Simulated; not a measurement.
# A breaking trace: apex to apex contact, between Rh (111) faces with pyramids, part 2 of 7

Aim: conductance and force as the electrodes are drawn apart.

DFT PBE, plane waves, PAW; relaxation of a junction, electrodes held but for their tips (the session's first sound run).

So far. Step 2 (Relaxation of the scattering region, displacement 0 Å): The largest force component on a free atom ends at 0.013 eV/Å, under the limit of 0.05. The apex atoms end 2.48 Å apart.

### Step 3. Transmission, displacement 0 Å

This step: DFT PBE, plane waves, PAW; transmission of a junction between electrodes.

The cell is now read as a scatterer between two semi-infinite leads, named by two sites one period apart. The scattering states in its self-consistent potential are matched to the leads' states at each energy. A mesh across the current samples the surface zone of the faces.

Contents of input.yaml:

```yaml
crystal:
  lattice:
    - [8.1246569158, 0.0, 0.0]
    - [4.0623284579, 7.0361592861, 0.0]
    - [0.0, 0.0, 22.0290856394]
  atoms:
    - { symbol: Rh, position: [0.722222222, 0.722222222, 0.0] }
    - { symbol: Rh, position: [0.722222222, 0.055555556, 0.0] }
    - { symbol: Rh, position: [0.722222222, 0.388888889, 0.0] }
    - { symbol: Rh, position: [0.055555556, 0.722222222, 0.0] }
    - { symbol: Rh, position: [0.0555555557, 0.0555555557, 0.0] }
    - { symbol: Rh, position: [0.0555555557, 0.3888888887, 0.0] }
    - { symbol: Rh, position: [0.388888889, 0.722222222, 0.0] }
    - { symbol: Rh, position: [0.3888888887, 0.0555555557, 0.0] }
    - { symbol: Rh, position: [0.388888889, 0.388888889, 0.0] }
    - { symbol: Rh, position: [0.8333333333, 0.8333333333, 0.100378725] }
    - { symbol: Rh, position: [0.833333333, 0.166666667, 0.100378725] }
    - { symbol: Rh, position: [0.833333333, 0.5, 0.100378725] }
    - { symbol: Rh, position: [0.166666667, 0.833333333, 0.100378725] }
    - { symbol: Rh, position: [0.1666666667, 0.1666666667, 0.100378725] }
    - { symbol: Rh, position: [0.166666667, 0.5, 0.100378725] }
    - { symbol: Rh, position: [0.5, 0.833333333, 0.100378725] }
    - { symbol: Rh, position: [0.5, 0.166666667, 0.100378725] }
    - { symbol: Rh, position: [0.5, 0.5, 0.100378725] }
    - { symbol: Rh, position: [0.9444444443, 0.9444444443, 0.20075745] }
    - { symbol: Rh, position: [0.944444444, 0.277777778, 0.20075745] }
    - { symbol: Rh, position: [0.9444444443, 0.6111111113, 0.20075745] }
    - { symbol: Rh, position: [0.277777778, 0.944444444, 0.20075745] }
    - { symbol: Rh, position: [0.277777778, 0.277777778, 0.20075745] }
    - { symbol: Rh, position: [0.277777778, 0.611111111, 0.20075745] }
    - { symbol: Rh, position: [0.6111111113, 0.9444444443, 0.20075745] }
    - { symbol: Rh, position: [0.611111111, 0.277777778, 0.20075745] }
    - { symbol: Rh, position: [0.611111111, 0.611111111, 0.20075745] }
    - { symbol: Rh, position: [0.3948976021, 0.3948976021, 0.2966694581] }
    - { symbol: Rh, position: [0.7102047958, 0.3948976021, 0.2966694581] }
    - { symbol: Rh, position: [0.3948976021, 0.7102047958, 0.2966694581] }
    - { symbol: Rh, position: [0.5, 0.5, 0.3935370322] }
    - { symbol: Rh, position: [0.5, 0.5, 0.5060842428] }
    - { symbol: Rh, position: [0.6051023979, 0.6051023979, 0.6029518169] }
    - { symbol: Rh, position: [0.2897952042, 0.6051023979, 0.6029518169] }
    - { symbol: Rh, position: [0.6051023979, 0.2897952042, 0.6029518169] }
    - { symbol: Rh, position: [0.388888889, 0.388888889, 0.698863825] }
    - { symbol: Rh, position: [0.388888889, 0.722222222, 0.698863825] }
    - { symbol: Rh, position: [0.3888888887, 0.0555555557, 0.698863825] }
    - { symbol: Rh, position: [0.722222222, 0.388888889, 0.698863825] }
    - { symbol: Rh, position: [0.722222222, 0.722222222, 0.698863825] }
    - { symbol: Rh, position: [0.722222222, 0.055555556, 0.698863825] }
    - { symbol: Rh, position: [0.0555555557, 0.3888888887, 0.698863825] }
    - { symbol: Rh, position: [0.055555556, 0.722222222, 0.698863825] }
    - { symbol: Rh, position: [0.0555555557, 0.0555555557, 0.698863825] }
    - { symbol: Rh, position: [0.5, 0.5, 0.79924255] }
    - { symbol: Rh, position: [0.5, 0.833333333, 0.79924255] }
    - { symbol: Rh, position: [0.5, 0.166666667, 0.79924255] }
    - { symbol: Rh, position: [0.833333333, 0.5, 0.79924255] }
    - { symbol: Rh, position: [0.8333333333, 0.8333333333, 0.79924255] }
    - { symbol: Rh, position: [0.833333333, 0.166666667, 0.79924255] }
    - { symbol: Rh, position: [0.166666667, 0.5, 0.79924255] }
    - { symbol: Rh, position: [0.166666667, 0.833333333, 0.79924255] }
    - { symbol: Rh, position: [0.1666666667, 0.1666666667, 0.79924255] }
    - { symbol: Rh, position: [0.611111111, 0.611111111, 0.899621275] }
    - { symbol: Rh, position: [0.6111111113, 0.9444444443, 0.899621275] }
    - { symbol: Rh, position: [0.611111111, 0.277777778, 0.899621275] }
    - { symbol: Rh, position: [0.9444444443, 0.6111111113, 0.899621275] }
    - { symbol: Rh, position: [0.9444444443, 0.9444444443, 0.899621275] }
    - { symbol: Rh, position: [0.944444444, 0.277777778, 0.899621275] }
    - { symbol: Rh, position: [0.277777778, 0.611111111, 0.899621275] }
    - { symbol: Rh, position: [0.277777778, 0.944444444, 0.899621275] }
    - { symbol: Rh, position: [0.277777778, 0.277777778, 0.899621275] }
kpoints:
  mp_grid: { grid: [4, 4, 1] }
scf:
  occupations: { method: fermi_dirac, width: 0.1 }
hamiltonian:
  xc: pbe
output:
  transmission:
    leads: [[53, 0]]
    e_range: [-0.42, 0.42]
    de: 0.035
    kmesh: [4, 4]
  write_potential: true
  write_density: true
  volumetric_format: npy
```

Started as:

```bash
dft run input.yaml --threads 16 --pin off --max-ram 61440MiB --backend cuda --events-out ev --progress --plain --runs-dir out --max-vram 78GiB
```

Numbers of over 12 decimals in the logs are rounded to 6 here.

Output:

```text
[...]
Crystal: 62 atoms, lattice volume = 1259.323 Å³
Basis set: ecut = 420 eV, 24727 PW (Γ)
Bands: 633, of which v1, the nominal top of the filled ones, is band 527 counted from 1 (526 counted from 0)
Symmetry: 12 space group operations
[...]
k-points: 4 of 16
[...]
SCF iter   1: F=—  HF=-396957.930492 eV  |F-HF|=—  |Δ(HF+E_count)|=         —  Δρ=1.13e-2  dr2=5.42e0  ethr=1.77e-3  ⟨swp⟩=6.0  Hψ=8369  notcnv=0  defer=94
[...]
SCF iter   6: F=—  HF=-396957.727732 eV  |F-HF|=—  |Δ(HF+E_count)|=   1.69e-2  Δρ=5.79e-5  dr2=8.62e-5  ethr=8.31e-8  ⟨swp⟩=2.0  Hψ=3911  notcnv=0  defer=135
[...]
SCF iter   8: F=—  HF=-396957.734634 eV  |F-HF|=—  |Δ(HF+E_count)|=   1.47e-6  Δρ=7.14e-6  dr2=1.06e-6  ethr=1.13e-9  ⟨swp⟩=2.0  Hψ=3601  notcnv=0  defer=130
[...]
SCF iter  10: F=-396957.734634 eV  HF=-396957.734634 eV  |F-HF|=1.79e-8  |Δ(HF+E_count)|=   2.67e-8  Δρ=1.09e-6  dr2=3.82e-8  ethr=9.49e-12  ⟨swp⟩=12.0  Hψ=7038  notcnv=0
SCF 1 converged in 10 iterations: F = -396957.734634 eV  dr2 = 3.82e-8
[...]
transmission: 23 of 160 steps passed
transmission: 40 of 160 steps passed
[...]
transmission: 160 of 160 steps passed
[...]
SCF converged after 10 iterations
[...]
--- Transmission ---
  basis      : 499 plane waves across, 40 finite elements along
  points     : 4, standing for a mesh of 4 x 4
  on the GPU : 4 of these points
  filling    : by the input's occupations and mesh, since the crystals that have channels conduct as metals do. If one of these is a semiconductor, that mesh has misplaced its level
  energies   : 25 from -0.420000 to 0.420000 eV about the Fermi level, 0.035000 eV apart; the leads are filled to 0.000000 eV, and channels, transmission and decay are at 0.000000 eV
  crystal 0  : Rh9, at the sites [53, 0], period 2.2113 Å, over 13.27 Å; its Hamiltonian steps by up to 25.4 meV: too much for a lead, lay more layers or, if its atoms are ordered, name the step of that order
    offset         : up to 0.0000 Å between an atom of the period and one for which it stands
    filled         : 19.8 meV under the level at which it is neutral
    channels       : 1.462500e1 a spin
    conductance    : 1.9959e15 S/m² at 300 K; may be off by some 0.1 % by where its bands' edges are placed, 6.3 % from the k-mesh, 0.8 % from the distance to neutral
  junction   : crystal 0 to crystal 0, -0.41 to 19.41 Å
    transmission   : 2.291280e0 a spin
    conductance    : 3.0481e14 S/m² at 300 K (3.4107e14 on every other point, 2.9763e14 on every other energy)
    error estimate : 2.4 % from the energy spacing and 50.6 % from band edges of the leads and from resonances (wavevectors taken as independent; lower de), 20.2 % from the k-mesh, 18.4 % from the steps of its leads' Hamiltonians or their offsets (lay more layers), 1.6 % from the distance to neutral
    resistance     : 2.7827e-3 Ω µm² beyond half of each lead's own
```

The job ended after 2 min (1 × NVIDIA GB200 with 16 threads of Arm Neoverse V2, shared host; peak memory 6.3 GiB).

The column dr2 measures how far the density is from self-consistency, as an energy; F and HF (Harris–Foulkes) agree once it is small.

This step gave:

```
energy at zero smearing                                      : -396956.0738 eV
transmission at the energy nearest the Fermi level, one spin : 2.291
step of the lead's Hamiltonian                               : 25.4 meV
conductance of the junction                                  : 2.249 G₀
conductance of the bulk lead, a 3×3 cell, mean over the mesh : 14.73 G₀
channels of the bulk lead, one spin, mean over the mesh      : 14.62
```

Table of transmission, one spin by energy, zero at the Fermi level:

| energy (eV) | transmission, one spin |
| --- | --- |
| -0.420 | 2.51 |
| -0.385 | 2.45 |
| -0.315 | 2.31 |
| -0.280 | 2.36 |
| -0.210 | 2.42 |
| -0.175 | 2.30 |
| -0.140 | 2.07 |
| -0.070 | 2.12 |
| -0.035 | 2.14 |
| 0.000 | 2.29 |
| 0.035 | 2.29 |
| 0.070 | 2.40 |
| 0.140 | 2.30 |
| 0.175 | 2.26 |
| 0.210 | 2.29 |
| 0.280 | 2.02 |
| 0.315 | 1.99 |
| 0.385 | 2.22 |
| 0.420 | 2.00 |

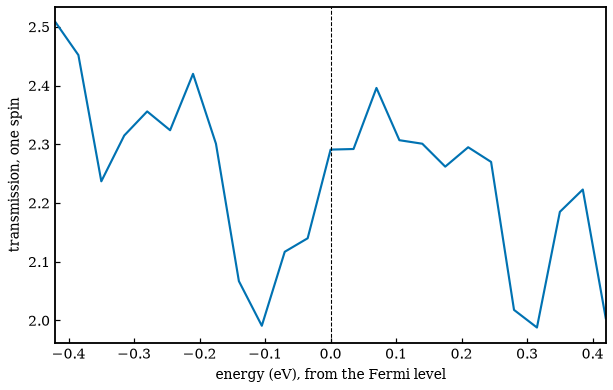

Transmission, one spin against energy.

The open channels of the lead, one spin by energy, zero at the Fermi level:

```csv
energy (eV),"open channels of the lead, one spin"
-0.420,16.9
-0.350,16.1
-0.280,17.2
-0.210,15.2
-0.175,15.8
-0.105,15.8
-0.035,14.6
0.000,14.6
0.035,14.6
0.105,16.9
0.175,16.5
0.210,17.2
0.280,17.6
0.350,17.2
0.420,16.5
```

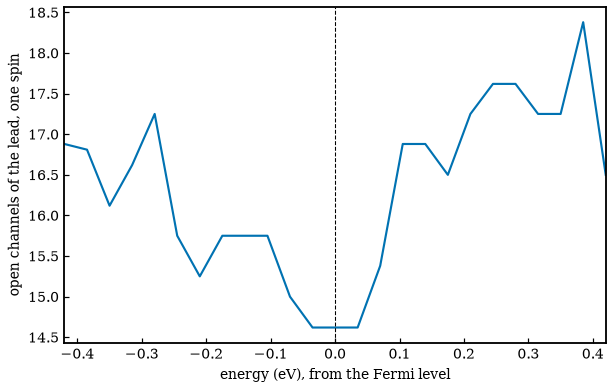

Open channels of the lead, one spin against energy.

The planar mean of the electrostatic potential energy, less the Fermi level oscillates, so the rows of the table below give means over windows of 2.2 Å about each position, cut where the curve ends. Its maxima inside the range that stand out by 2 % of the span (Å: eV): 1.2: -0.680, 3.4: -0.522, 5.6: 1.06, 7.8: 3.58, 9.8: 4.58, 12.0: 3.58, 14.2: 1.04, 16.4: -0.494, 18.7: -0.645, 20.9: -0.687. Its minima: 2.2: -25.8, 4.4: -25.7, 6.6: -5.30, 8.7: 1.68, 11.2: 1.68, 13.2: -5.32, 15.4: -25.7, 17.6: -25.8, 19.8: -25.8.

Table of planar mean of the electrostatic potential energy, less the Fermi level by z; means over each step:

```csv
z (Å),"planar mean of the electrostatic potential energy, less the Fermi level (eV)"
1.10,-12.7
3.30,-12.7
5.50,-7.52
7.70,1.00
9.90,3.44
12.10,1.05
14.30,-7.34
16.50,-12.7
18.70,-12.7
20.90,-12.0
```

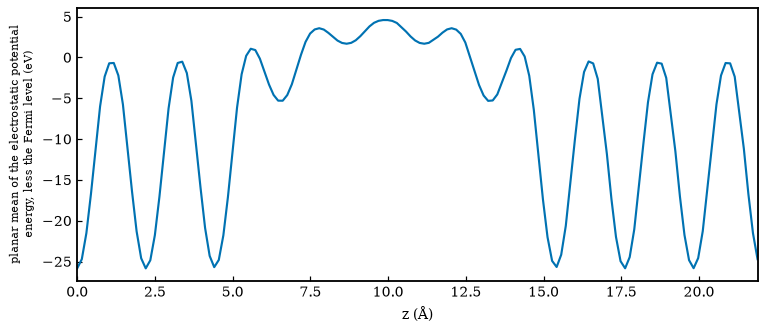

Planar mean of the electrostatic potential energy, less the Fermi level, plotted against z.

By hand: the program gives 3.0481 × 10^14 S/m² over the cell's cross-section of 57.17 Å² = 5.717 × 10^-19 m², so one cell conducts 1.742 × 10^-4 S. Divided by G0 = 2e²/h = 7.748 × 10^-5 S this is 2.25 G0, a resistance of 5.74 kΩ.

The conductance is 2.25 G₀. The lead's Hamiltonian steps by 25.4 meV, which the program calls too much for a lead. The largest term of the program's error estimate is 51 %, from band edges of the leads and from resonances.

### Step 4. Relaxation of the scattering region, displacement 0.3 Å

This step: DFT PBE, plane waves, PAW; relaxation of a junction, electrodes held but for their tips.

The electrodes are moved to a displacement of 0.3 Å, starting from the last relaxed geometry, with the added length put in thirds behind each tip atom and into one gap between the tips; the free atoms then relax.

The cell differs from the one that the last finished run ended in (c 22.029 → 22.329 Å).

Contents of input.yaml:

```yaml
crystal:
  lattice:
    - [8.1246569158, 0.0, 0.0]
    - [4.0623284579, 7.0361592861, 0.0]
    - [0.0, 0.0, 22.3290856394]
  atoms:
    - { symbol: Rh, position: [0.722222222, 0.722222222, 0.0] }
    - { symbol: Rh, position: [0.722222222, 0.055555556, 0.0] }
    - { symbol: Rh, position: [0.722222222, 0.388888889, 0.0] }
    - { symbol: Rh, position: [0.055555556, 0.722222222, 0.0] }
    - { symbol: Rh, position: [0.055555556, 0.055555556, 0.0] }
    - { symbol: Rh, position: [0.055555556, 0.388888889, 0.0] }
    - { symbol: Rh, position: [0.388888889, 0.722222222, 0.0] }
    - { symbol: Rh, position: [0.388888889, 0.055555556, 0.0] }
    - { symbol: Rh, position: [0.388888889, 0.388888889, 0.0] }
    - { symbol: Rh, position: [0.833333333, 0.833333333, 0.099030098] }
    - { symbol: Rh, position: [0.833333333, 0.166666667, 0.099030098] }
    - { symbol: Rh, position: [0.833333333, 0.5, 0.099030098] }
    - { symbol: Rh, position: [0.166666667, 0.833333333, 0.099030098] }
    - { symbol: Rh, position: [0.166666667, 0.166666667, 0.099030098] }
    - { symbol: Rh, position: [0.166666667, 0.5, 0.099030098] }
    - { symbol: Rh, position: [0.5, 0.833333333, 0.099030098] }
    - { symbol: Rh, position: [0.5, 0.166666667, 0.099030098] }
    - { symbol: Rh, position: [0.5, 0.5, 0.099030098] }
    - { symbol: Rh, position: [0.944444444, 0.944444444, 0.198060195] }
    - { symbol: Rh, position: [0.944444444, 0.277777778, 0.198060195] }
    - { symbol: Rh, position: [0.944444444, 0.611111111, 0.198060195] }
    - { symbol: Rh, position: [0.277777778, 0.944444444, 0.198060195] }
    - { symbol: Rh, position: [0.277777778, 0.277777778, 0.198060195] }
    - { symbol: Rh, position: [0.277777778, 0.611111111, 0.198060195] }
    - { symbol: Rh, position: [0.611111111, 0.944444444, 0.198060195] }
    - { symbol: Rh, position: [0.611111111, 0.277777778, 0.198060195] }
    - { symbol: Rh, position: [0.611111111, 0.611111111, 0.198060195] }
    - { symbol: Rh, position: [0.394897602, 0.394897602, 0.292683588] }
    - { symbol: Rh, position: [0.710204796, 0.394897602, 0.292683588] }
    - { symbol: Rh, position: [0.394897602, 0.710204796, 0.292683588] }
    - { symbol: Rh, position: [0.5, 0.5, 0.392728172] }
    - { symbol: Rh, position: [0.5, 0.5, 0.508241731] }
    - { symbol: Rh, position: [0.605102398, 0.605102398, 0.608286315] }
    - { symbol: Rh, position: [0.289795204, 0.605102398, 0.608286315] }
    - { symbol: Rh, position: [0.605102398, 0.289795204, 0.608286315] }
    - { symbol: Rh, position: [0.388888889, 0.388888889, 0.702909707] }
    - { symbol: Rh, position: [0.388888889, 0.722222222, 0.702909707] }
    - { symbol: Rh, position: [0.388888889, 0.055555556, 0.702909707] }
    - { symbol: Rh, position: [0.722222222, 0.388888889, 0.702909707] }
    - { symbol: Rh, position: [0.722222222, 0.722222222, 0.702909707] }
    - { symbol: Rh, position: [0.722222222, 0.055555556, 0.702909707] }
    - { symbol: Rh, position: [0.055555556, 0.388888889, 0.702909707] }
    - { symbol: Rh, position: [0.055555556, 0.722222222, 0.702909707] }
    - { symbol: Rh, position: [0.055555556, 0.055555556, 0.702909707] }
    - { symbol: Rh, position: [0.5, 0.5, 0.801939805] }
    - { symbol: Rh, position: [0.5, 0.833333333, 0.801939805] }
    - { symbol: Rh, position: [0.5, 0.166666667, 0.801939805] }
    - { symbol: Rh, position: [0.833333333, 0.5, 0.801939805] }
    - { symbol: Rh, position: [0.833333333, 0.833333333, 0.801939805] }
    - { symbol: Rh, position: [0.833333333, 0.166666667, 0.801939805] }
    - { symbol: Rh, position: [0.166666667, 0.5, 0.801939805] }
    - { symbol: Rh, position: [0.166666667, 0.833333333, 0.801939805] }
    - { symbol: Rh, position: [0.166666667, 0.166666667, 0.801939805] }
    - { symbol: Rh, position: [0.611111111, 0.611111111, 0.900969902] }
    - { symbol: Rh, position: [0.611111111, 0.944444444, 0.900969902] }
    - { symbol: Rh, position: [0.611111111, 0.277777778, 0.900969902] }
    - { symbol: Rh, position: [0.944444444, 0.611111111, 0.900969902] }
    - { symbol: Rh, position: [0.944444444, 0.944444444, 0.900969902] }
    - { symbol: Rh, position: [0.944444444, 0.277777778, 0.900969902] }
    - { symbol: Rh, position: [0.277777778, 0.611111111, 0.900969902] }
    - { symbol: Rh, position: [0.277777778, 0.944444444, 0.900969902] }
    - { symbol: Rh, position: [0.277777778, 0.277777778, 0.900969902] }
kpoints:
  mp_grid: { grid: [2, 2, 1] }
scf:
  occupations: { method: fermi_dirac, width: 0.1 }
hamiltonian:
  xc: pbe
relax:
  constraints:
    - { sites: [0, 1, 2, 3, 4, 5, 6, 7, 8, 9, 10, 11, 12, 13, 14, 15, 16, 17, 18, 19, 20, 21, 22, 23, 24, 25, 26, 35, 36, 37, 38, 39, 40, 41, 42, 43, 44, 45, 46, 47, 48, 49, 50, 51, 52, 53, 54, 55, 56, 57, 58, 59, 60, 61] }
  f_tol: 0.05
  max_steps: 45
```

Output:

```text
[...]
Crystal: 62 atoms, lattice volume = 1276.473 Å³
Basis set: ecut = 420 eV, 24945 PW (Γ), exchange–correlation on 120×120×300 points (8 copies of the dense FFT grid, shifted against one another)
Bands: 633, of which v1, the nominal top of the filled ones, is band 527 counted from 1 (526 counted from 0)
Symmetry: 12 space group operations
[...]
k-points: 2 of 4
[...]
- { symbol: Rh, position: [0.055556, 0.388889, 2.0967738421425132e-10] }
    - { symbol: Rh, position: [0.388888889, 0.722222222, 2.0967738421425132e-10] }
    - { symbol: Rh, position: [0.388889, 0.055556, 2.0967738421425132e-10] }
    - { symbol: Rh, position: [0.388889, 0.388889, 2.0967738421425132e-10] }
[...]
- { symbol: Rh, position: [0.944444, 0.277777778, 0.900970] }
    - { symbol: Rh, position: [0.277778, 0.611111, 0.900970] }
    - { symbol: Rh, position: [0.277777778, 0.944444444, 0.900970] }
    - { symbol: Rh, position: [0.277778, 0.277777778, 0.900970] }
[key lines of the parts left out:]
SCF converged after 9 iterations
```

The job ended after 5.8 s (1 × NVIDIA GB200 with 16 threads; peak memory 1.6 GiB; 11 s of CPU time).

Relaxation path:

```csv
step,energy less that of the first step (eV),largest force component (eV/Å)
1,0.0000,0.4800
2,-0.0366,0.3318
3,-0.0613,0.1106
4,-0.0550,0.1624
5,-0.0656,0.0042
```

Relaxation step 4 was tried and not accepted.

Forces are held to the 12 operations that the run works with; a distortion that breaks them can't arise in this run.

The atoms that moved most (Å):

```
atom      dx      dy      dz  length
Rh31   0.000   0.000  -0.113   0.113
Rh32   0.000   0.000   0.113   0.113
Rh34   0.004  -0.002  -0.003   0.005
Rh35   0.000   0.004  -0.003   0.005
Rh33  -0.004  -0.002  -0.003   0.005
Rh28   0.004   0.002   0.003   0.005
Rh30   0.000  -0.004   0.003   0.005
Rh29  -0.004   0.002   0.003   0.005
```

By hand: the energy changes by +0.3843 eV over 0.30 Å, a mean force of 1.281 eV/Å × 1.602 = 2.05 nN, on the relaxations' thin mesh.

The largest force component on a free atom ends at 0.004 eV/Å, under the limit of 0.05. The apex atoms end 2.80 Å apart.

[end of part 2 of 7]

[Logs are printed without paths, hosts, clocks, repeated set-up lines and the standing remarks that a program may print on its own settings, such as how far it seeks lower states.]

[Hosts, paths, dates, database ids (printed as entryN), source tags and the programs' standing remarks are cut or masked in the printed files.]
